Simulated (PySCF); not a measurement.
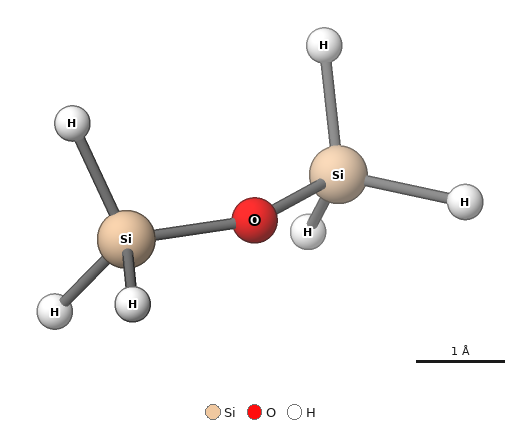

**Figure 1.** The structure as given in the input (ball-and-stick view, seen at a tilt). Bond lengths as drawn: H–Si 1.46 to 1.53 Å and O–Si 1.59 to 1.64 Å.

# Geometry relaxation, with input and output: Si2H6O (charge +1) (part 1 of 3)

Si2H6O, charge +1, multiplicity 2, computed with HF/6-31G*, UHF (PySCF 2.14.0).

The atoms were displaced at random from an optimised geometry. The geometry is that of the parent species in another charge or spin state.

The input (input.py):
```python
from pyscf import gto, symm
from pyscf.hessian import thermo
from pyscf.geomopt.geometric_solver import kernel as optimise

mol = gto.M(
    atom='''
Si  -0.739064   1.038846  -0.921091
O    0.397448   0.109281  -0.192758
Si   0.753351  -1.031879   0.861932
H   -1.772977   0.219173  -1.539044
H   -0.036785   1.890740  -1.980128
H   -1.348529   1.937214   0.102669
H    2.237261  -1.370014   0.783803
H   -0.001442  -2.275449   0.565937
H    0.469805  -0.526815   2.226133
''',
    max_memory=1860,
    charge=1,
    verbose=3,
    spin=1,
    basis='6-31g*',
)

mf = mol.UHF()
mf.conv_tol = 1e-10
mf = mf.newton()
converged, mol_eq = optimise(mf, maxsteps=80)
print('converged:', converged)
print(mol_eq.tostring())

mf.reset(mol_eq)
mol = mol_eq
mf.kernel()
e_tot = mf.e_tot
print(f'total energy: {e_tot:.8f} hartree')
hess = mf.Hessian().kernel()
modes = thermo.harmonic_analysis(mol, hess)
thermo.dump_normal_mode(mol, modes)
symm.geom.TOLERANCE = 1e-3  # for the symmetry number
th = thermo.thermo(mf, modes['freq_au'], 298.15, 101325)
thermo.dump_thermo(mol, th)
```

Run on 1 thread of Arm Neoverse V2, 24 GiB of memory available, shared host.

Launch command:
```bash
OMP_NUM_THREADS=1 python input.py
```

What the program printed:
```
#|     Arguments passed to driver run_optimizer():      |#
customengine              <pyscf.geomopt.geometric_solver.PySCFEngine object>
maxiter                   80
----------------------------------------------------------
Custom engine selected.
Bonds will be generated from interatomic distances less than 1.20 times sum of covalent radii
27 internal coordinates being used (instead of 27 Cartesians)
Internal coordinate system (atoms numbered from 1):
Distance 1-2
Distance 1-4
Distance 1-5
Distance 1-6
Distance 2-3
Distance 3-7
Distance 3-8
Distance 3-9
Angle 2-1-4
Angle 2-1-5
Angle 2-1-6
Angle 4-1-5
Angle 4-1-6
Angle 5-1-6
Angle 1-2-3
Angle 2-3-7
Angle 2-3-8
Angle 2-3-9
Angle 7-3-8
Angle 7-3-9
Angle 8-3-9
Dihedral 4-1-2-3
Dihedral 5-1-2-3
Dihedral 6-1-2-3
Dihedral 1-2-3-7
Dihedral 1-2-3-8
Dihedral 1-2-3-9
Translation-X 1-9
Translation-Y 1-9
Translation-Z 1-9
Rotation-A 1-9
Rotation-B 1-9
Rotation-C 1-9
<class 'geometric.internal.Distance'> : 8
<class 'geometric.internal.Angle'> : 13
<class 'geometric.internal.Dihedral'> : 6
<class 'geometric.internal.TranslationX'> : 1
<class 'geometric.internal.TranslationY'> : 1
<class 'geometric.internal.TranslationZ'> : 1
<class 'geometric.internal.RotationA'> : 1
<class 'geometric.internal.RotationB'> : 1
<class 'geometric.internal.RotationC'> : 1
> ===== Optimization Info: ====
> Job type: Energy minimization
> Maximum number of optimization cycles: 80
> Initial / maximum trust radius (Angstrom): 0.100 / 0.300
> Convergence Criteria:
> Will converge when all 5 criteria are reached:
>  |Delta-E| < 1.00e-06
>  RMS-Grad  < 3.00e-04
>  Max-Grad  < 4.50e-04
>  RMS-Disp  < 1.20e-03
>  Max-Disp  < 1.80e-03
> === End Optimization Info ===

Geometry optimization cycle 1
Cartesian coordinates (Angstrom)
 Atom        New coordinates             dX        dY        dZ
  Si  -0.739064   1.038846  -0.921091    0.000000  0.000000  0.000000
   O   0.397448   0.109281  -0.192758    0.000000  0.000000  0.000000
  Si   0.753351  -1.031879   0.861932    0.000000  0.000000  0.000000
   H  -1.772977   0.219173  -1.539044    0.000000  0.000000  0.000000
   H  -0.036785   1.890740  -1.980128    0.000000 -0.000000  0.000000
   H  -1.348529   1.937214   0.102669    0.000000  0.000000  0.000000
   H   2.237261  -1.370014   0.783803    0.000000  0.000000  0.000000
   H  -0.001442  -2.275449   0.565937    0.000000  0.000000  0.000000
   H   0.469805  -0.526815   2.226133    0.000000  0.000000 -0.000000

WARN: Mole.unit (angstrom) is changed to Bohr

WARN: HOMO -0.354122931462306 >= LUMO -0.354122931462306

converged SCF energy = -655.855693228225  <S^2> = 0.77390658  2S+1 = 2.0237654
--------------- SecondOrderUHF_Scanner gradients ---------------
         x                y                z
0 Si     0.0544199699    -0.0823831455     0.0743761865
1 O    -0.0148646331    -0.0371547659     0.0181348403
2 Si    -0.0641557692     0.1177564790    -0.0764904602
3 H    -0.0032288604     0.0098401669    -0.0050864317
4 H     0.0063173717     0.0180194383    -0.0209494361
5 H    -0.0115956777     0.0119306772    -0.0050126445
6 H     0.0225864783    -0.0128239721     0.0036855716
7 H     0.0037958251    -0.0141104620     0.0025531096
8 H     0.0067252953    -0.0110744158     0.0087892646
----------------------------------------------
cycle 1: E = -655.855693228  dE = -655.856  norm(grad) = 0.208413
Step    0 : Gradient = 6.947e-02/1.544e-01 (rms/max) Energy = -655.8556932282
Hessian Eigenvalues: 2.30000e-02 2.30000e-02 5.00000e-02 ... 2.50000e-01 4.43649e-01 5.23676e-01

Geometry optimization cycle 2
Cartesian coordinates (Angstrom)
 Atom        New coordinates             dX        dY        dZ
  Si  -0.778359   1.106404  -0.991656   -0.039295  0.067558 -0.070565
   O   0.389391   0.109922  -0.196752   -0.008057  0.000641 -0.003994
  Si   0.808382  -1.120486   0.898821    0.055031 -0.088607  0.036889
   H  -1.766764   0.178782  -1.534015    0.006213 -0.040391  0.005029
   H  -0.049776   1.897317  -1.944682   -0.012991  0.006577  0.035446
   H  -1.246245   1.846988   0.183965    0.102284 -0.090226  0.081296
   H   2.229546  -1.340107   0.796569   -0.007715  0.029907  0.012766
   H  -0.031862  -2.260966   0.561248   -0.030420  0.014483 -0.004689
   H   0.404756  -0.426756   2.133955   -0.065049  0.100059 -0.092178
converged SCF energy = -655.899390028694  <S^2> = 0.7609987  2S+1 = 2.0109686
--------------- SecondOrderUHF_Scanner gradients ---------------
         x                y                z
0 Si     0.0338009888    -0.0210658662     0.0115530414
1 O    -0.0115470215    -0.0129917581     0.0123513030
2 Si    -0.0067829903     0.0349620234    -0.0402010052
3 H    -0.0027646035     0.0008874470    -0.0001178012
4 H    -0.0058501633    -0.0020589789     0.0054241489
5 H    -0.0021671210     0.0019781751    -0.0000570929
6 H    -0.0056154259    -0.0007865770     0.0040796563
7 H     0.0007754749    -0.0006814361     0.0024856505
8 H     0.0001508619    -0.0002430292     0.0044820992
----------------------------------------------
cycle 2: E = -655.899390029  dE = -0.0436968  norm(grad) = 0.0722499
Step    1 : Displace = 9.238e-02/1.588e-01 (rms/max) Trust = 1.000e-01 (=) Grad = 2.408e-02/5.371e-02 (rms/max) E (change) = -655.8993900287 (-4.370e-02) Quality = 1.287
Hessian Eigenvalues: 2.29800e-02 2.30000e-02 5.00000e-02 ... 2.48436e-01 3.52778e-01 4.84047e-01

Geometry optimization cycle 3
Cartesian coordinates (Angstrom)
 Atom        New coordinates             dX        dY        dZ
  Si  -0.829869   1.154401  -1.015534   -0.051510  0.047996 -0.023878
   O   0.364948   0.111551  -0.173021   -0.024444  0.001628  0.023732
  Si   0.824711  -1.173365   0.961954    0.016329 -0.052879  0.063132
   H  -1.767617   0.177133  -1.547835   -0.000852 -0.001648 -0.013820
   H  -0.013273   1.897322  -1.972313    0.036503  0.000006 -0.027631
   H  -1.248156   1.856696   0.189518   -0.001911  0.009708  0.005553
   H   2.260088  -1.322174   0.757705    0.030542  0.017933 -0.038863
   H  -0.032344  -2.279950   0.565126   -0.000482 -0.018983  0.003878
   H   0.400580  -0.430517   2.141852   -0.004176 -0.003761  0.007897
converged SCF energy = -655.907217492196  <S^2> = 0.75868354  2S+1 = 2.0086648
--------------- SecondOrderUHF_Scanner gradients ---------------
         x                y                z
0 Si     0.0018341429    -0.0037336763     0.0040868912
1 O    -0.0044470601    -0.0055055832     0.0067686226
2 Si    -0.0035210314     0.0068265873    -0.0069727321
3 H     0.0011376261    -0.0014729380     0.0016577577
4 H     0.0031313768     0.0012966335    -0.0013978901
5 H     0.0021242563    -0.0026594781     0.0006149495
6 H     0.0017988517     0.0013935737    -0.0007365481
7 H    -0.0011340713     0.0020189828    -0.0008197564
8 H    -0.0009240910     0.0018358983    -0.0032012944
----------------------------------------------
cycle 3: E = -655.907217492  dE = -0.00782746  norm(grad) = 0.0171864
Step    2 : Displace = 4.642e-02/8.395e-02 (rms/max) Trust = 1.414e-01 (+) Grad = 5.729e-03/1.037e-02 (rms/max) E (change) = -655.9072174922 (-7.827e-03) Quality = 1.092
Hessian Eigenvalues: 2.29144e-02 2.30002e-02 5.00000e-02 ... 2.28777e-01 2.61266e-01 4.77990e-01

Geometry optimization cycle 4
Cartesian coordinates (Angstrom)
 Atom        New coordinates             dX        dY        dZ
  Si  -0.846008   1.180208  -1.034730   -0.016139  0.025808 -0.019196
   O   0.360910   0.117573  -0.166505   -0.004037  0.006023  0.006515
  Si   0.841774  -1.193598   0.989020    0.017064 -0.020233  0.027067
   H  -1.792791   0.226819  -1.594075   -0.025174  0.049686 -0.046239
   H  -0.029984   1.903485  -1.992545   -0.016711  0.006163 -0.020232
   H  -1.298415   1.926072   0.133720   -0.050259  0.069376 -0.055798
   H   2.268072  -1.343984   0.759059    0.007984 -0.021810  0.001353
   H   0.007840  -2.322698   0.601984    0.040185 -0.042749  0.036858
   H   0.447668  -0.502780   2.211524    0.047088 -0.072263  0.069672
converged SCF energy = -655.908920654214  <S^2> = 0.75837442  2S+1 = 2.008357
--------------- SecondOrderUHF_Scanner gradients ---------------
         x                y                z
0 Si     0.0009867689    -0.0001761145     0.0002331492
1 O     0.0009089405    -0.0027896100     0.0016753761
2 Si    -0.0007669033     0.0030913095    -0.0027501351
3 H     0.0000679949     0.0004830893    -0.0002491678
4 H    -0.0007962684    -0.0003774315     0.0005287179
5 H     0.0000681986    -0.0000799167     0.0000931567
6 H    -0.0004928480     0.0000296662     0.0002558452
7 H     0.0002164161    -0.0002151895     0.0004335695
8 H    -0.0001922994     0.0000341973    -0.0002205117
----------------------------------------------
cycle 4: E = -655.908920654  dE = -0.00170316  norm(grad) = 0.00567755
Step    3 : Displace = 6.401e-02/1.109e-01 (rms/max) Trust = 2.000e-01 (+) Grad = 1.893e-03/4.208e-03 (rms/max) E (change) = -655.9089206542 (-1.703e-03) Quality = 1.076
Hessian Eigenvalues: 2.26448e-02 2.30000e-02 5.00000e-02 ... 2.35012e-01 2.59452e-01 4.74881e-01

Geometry optimization cycle 5
Cartesian coordinates (Angstrom)
 Atom        New coordinates             dX        dY        dZ
  Si  -0.851100   1.186165  -1.038305   -0.005092  0.005956 -0.003575
   O   0.357141   0.121940  -0.162000   -0.003770  0.004367  0.004505
  Si   0.844816  -1.197736   0.996839    0.003042 -0.004138  0.007819
   H  -1.791731   0.223822  -1.594740    0.001060 -0.002997 -0.000666
   H  -0.025880   1.902277  -1.997231    0.004104 -0.001208 -0.004686
   H  -1.309660   1.938497   0.123330   -0.011245  0.012425 -0.010390
   H   2.270159  -1.346739   0.753800    0.002087 -0.002755 -0.005259
   H   0.007396  -2.320435   0.598434   -0.000444  0.002263 -0.003550
   H   0.457926  -0.516693   2.227327    0.010258 -0.013913  0.015803
converged SCF energy = -655.909003963914  <S^2> = 0.75828067  2S+1 = 2.0082636
--------------- SecondOrderUHF_Scanner gradients ---------------
         x                y                z
0 Si    -0.0008182603     0.0009274024     0.0002123145
1 O     0.0011520050    -0.0019999693     0.0003204385
2 Si    -0.0003645664     0.0012965811    -0.0005139798
3 H    -0.0000097325     0.0000383138    -0.0002483804
4 H     0.0000788375    -0.0000237335    -0.0000841432
5 H     0.0000426956    -0.0001001447     0.0001128101
6 H    -0.0000537783    -0.0000263360    -0.0000298612
7 H     0.0001723246    -0.0001529629     0.0001239181
8 H    -0.0001995253     0.0000408491     0.0001068834
----------------------------------------------
cycle 5: E = -655.909003964  dE = -8.33097e-05  norm(grad) = 0.00305125
Step    4 : Displace = 1.184e-02/2.344e-02 (rms/max) Trust = 2.828e-01 (+) Grad = 1.017e-03/2.330e-03 (rms/max) E (change) = -655.9090039639 (-8.331e-05) Quality = 1.234
Hessian Eigenvalues: 1.83430e-02 2.30026e-02 5.00000e-02 ... 2.35116e-01 2.62748e-01 4.51109e-01

Geometry optimization cycle 6
Cartesian coordinates (Angstrom)
 Atom        New coordinates             dX        dY        dZ
  Si  -0.851527   1.187492  -1.039298   -0.000427  0.001327 -0.000993
   O   0.355704   0.125656  -0.158305   -0.001437  0.003715  0.003696
  Si   0.846091  -1.199425   0.999611    0.001275 -0.001689  0.002772
   H  -1.788620   0.219676  -1.591749    0.003111 -0.004146  0.002991
   H  -0.025786   1.901596  -1.999089    0.000094 -0.000681 -0.001858
   H  -1.315707   1.944867   0.116649   -0.006048  0.006370 -0.006681
   H   2.270987  -1.348811   0.752318    0.000829 -0.002072 -0.001481
   H   0.004326  -2.316289   0.593699   -0.003070  0.004146 -0.004735
   H   0.463599  -0.523663   2.233617    0.005673 -0.006970  0.006290
converged SCF energy = -655.909025163229  <S^2> = 0.75824684  2S+1 = 2.0082299
--------------- SecondOrderUHF_Scanner gradients ---------------
         x                y                z
0 Si    -0.0008620993     0.0011010292    -0.0000463903
1 O     0.0008139482    -0.0015529506    -0.0002324924
2 Si    -0.0001236970     0.0006673589     0.0004500065
3 H     0.0000616039     0.0000121400    -0.0000659486
4 H     0.0000680856    -0.0000079455     0.0000023602
5 H    -0.0000221238    -0.0000882216     0.0000202485
6 H     0.0001039943    -0.0000084551    -0.0000387937
7 H     0.0000469822    -0.0000656931    -0.0000431853
8 H    -0.0000866939    -0.0000572621    -0.0000458050
----------------------------------------------
cycle 6: E = -655.909025163  dE = -2.11993e-05  norm(grad) = 0.00240923
Step    5 : Displace = 6.521e-03/1.102e-02 (rms/max) Trust = 3.000e-01 (+) Grad = 8.031e-04/1.769e-03 (rms/max) E (change) = -655.9090251632 (-2.120e-05) Quality = 1.451
Hessian Eigenvalues: 8.50559e-03 2.30033e-02 5.00000e-02 ... 2.35108e-01 2.68631e-01 3.97346e-01

Geometry optimization cycle 7
Cartesian coordinates (Angstrom)
 Atom        New coordinates             dX        dY        dZ
  Si  -0.850834   1.187489  -1.039498    0.000693 -0.000003 -0.000200
   O   0.354125   0.131746  -0.152853   -0.001579  0.006090  0.005452
  Si   0.846601  -1.200477   1.000991    0.000510 -0.001051  0.001379
   H  -1.784223   0.213258  -1.587317    0.004397 -0.006417  0.004432
   H  -0.025397   1.900191  -2.001060    0.000389 -0.001404 -0.001971
   H  -1.321607   1.951368   0.109585   -0.005900  0.006501 -0.007063
   H   2.270607  -1.350434   0.749906   -0.000380 -0.001622 -0.002412
   H   0.000141  -2.310905   0.587550   -0.004185  0.005385 -0.006149
   H   0.469656  -0.531141   2.240150    0.006057 -0.007478  0.006533
converged SCF energy = -655.909044041456  <S^2> = 0.75823089  2S+1 = 2.008214
--------------- SecondOrderUHF_Scanner gradients ---------------
         x                y                z
0 Si    -0.0004551970     0.0008168416     0.0000861002
1 O     0.0001150069    -0.0009222897    -0.0008557641
2 Si     0.0002134432     0.0000687630     0.0007924085
3 H     0.0000503920    -0.0001127083     0.0000813353
4 H     0.0001298837     0.0001416435    -0.0000230636
5 H    -0.0000945421    -0.0000151784    -0.0000330513
6 H     0.0000612900     0.0000204711     0.0000718920
7 H    -0.0000314567     0.0000561046    -0.0001510609
8 H     0.0000111800    -0.0000536474     0.0000312040
----------------------------------------------
cycle 7: E = -655.909044041  dE = -1.88782e-05  norm(grad) = 0.00180723
Step    6 : Displace = 7.560e-03/1.165e-02 (rms/max) Trust = 3.000e-01 (=) Grad = 6.024e-04/1.263e-03 (rms/max) E (change) = -655.9090440415 (-1.888e-05) Quality = 1.425
Hessian Eigenvalues: 4.08233e-03 2.30027e-02 5.00000e-02 ... 2.35085e-01 2.61364e-01 3.97220e-01

Geometry optimization cycle 8
Cartesian coordinates (Angstrom)
 Atom        New coordinates             dX        dY        dZ
  Si  -0.849556   1.186281  -1.038997    0.001278 -0.001208  0.000502
   O   0.352745   0.139313  -0.145588   -0.001379  0.007567  0.007264
  Si   0.846234  -1.200983   1.001420   -0.000367 -0.000506  0.000429
   H  -1.780184   0.207793  -1.583957    0.004039 -0.005465  0.003360
   H  -0.024448   1.896714  -2.002019    0.000948 -0.003477 -0.000958
   H  -1.325975   1.956645   0.103472   -0.004368  0.005277 -0.006114
   H   2.269535  -1.350304   0.745544   -0.001071  0.000129 -0.004362
   H  -0.003663  -2.306630   0.582453   -0.003804  0.004274 -0.005097
   H   0.474380  -0.537731   2.245126    0.004724 -0.006591  0.004976
converged SCF energy = -655.909061338245  <S^2> = 0.75823308  2S+1 = 2.0082162
--------------- SecondOrderUHF_Scanner gradients ---------------
         x                y                z
0 Si     0.0002487534     0.0003927450     0.0003061341
1 O    -0.0006072124    -0.0002976212    -0.0013852924
2 Si     0.0002784160    -0.0002229267     0.0009945293
3 H     0.0000781647    -0.0001528598     0.0001521929
4 H    -0.0000144729     0.0001325491     0.0001139513
5 H    -0.0001130533     0.0000516256    -0.0001049934
6 H     0.0001115844     0.0000474753     0.0001393827
7 H    -0.0000910993     0.0001243893    -0.0002187321
8 H     0.0001089194    -0.0000753766     0.0000028277
----------------------------------------------
cycle 8: E = -655.909061338  dE = -1.72968e-05  norm(grad) = 0.00200889
Step    7 : Displace = 6.999e-03/1.060e-02 (rms/max) Trust = 3.000e-01 (=) Grad = 6.696e-04/1.542e-03 (rms/max) E (change) = -655.9090613382 (-1.730e-05) Quality = 1.519
Hessian Eigenvalues: 1.87241e-03 2.30006e-02 5.00000e-02 ... 2.35085e-01 2.63471e-01 4.53507e-01

Geometry optimization cycle 9
Cartesian coordinates (Angstrom)
 Atom        New coordinates             dX        dY        dZ
  Si  -0.847986   1.183907  -1.038134    0.001570 -0.002373  0.000863
   O   0.350721   0.151851  -0.132555   -0.002025  0.012538  0.013033
  Si   0.845208  -1.201463   1.001273   -0.001026 -0.000480 -0.000147
   H  -1.776318   0.202279  -1.581460    0.003867 -0.005514  0.002497
   H  -0.020955   1.889616  -2.003156    0.003494 -0.007098 -0.001138
   H  -1.331039   1.962814   0.095942   -0.005064  0.006169 -0.007530
   H   2.266867  -1.347958   0.736405   -0.002668  0.002347 -0.009139
   H  -0.007268  -2.303169   0.577770   -0.003604  0.003462 -0.004683
   H   0.479837  -0.546781   2.251368    0.005457 -0.009050  0.006242
converged SCF energy = -655.909086485516  <S^2> = 0.75825765  2S+1 = 2.0082407
--------------- SecondOrderUHF_Scanner gradients ---------------
         x                y                z
0 Si     0.0010781002    -0.0003694510     0.0008425498
1 O    -0.0014669815     0.0005493685    -0.0019584115
2 Si     0.0004397411    -0.0005266471     0.0009881424
3 H     0.0000878091    -0.0001632632     0.0001396540
4 H    -0.0000953278     0.0001963937     0.0001002201
5 H    -0.0000953893     0.0001228770    -0.0001243356
6 H    -0.0000179511     0.0000740863     0.0002209150
7 H    -0.0000933237     0.0001677175    -0.0002241199
8 H     0.0001633229    -0.0000510816     0.0000153857
----------------------------------------------
cycle 9: E = -655.909086486  dE = -2.51473e-05  norm(grad) = 0.00317293
Step    8 : Displace = 9.836e-03/1.823e-02 (rms/max) Trust = 3.000e-01 (=) Grad = 1.058e-03/2.508e-03 (rms/max) E (change) = -655.9090864855 (-2.515e-05) Quality = 1.523
Hessian Eigenvalues: 9.38755e-04 2.29986e-02 5.00000e-02 ... 2.35087e-01 2.68708e-01 5.09643e-01
```

Timing: the PySCF run behind this (9 atoms in its input) took 1.8 min of wall time on one thread of Arm Neoverse V2. The machine was shared with other jobs, which can slow a run.
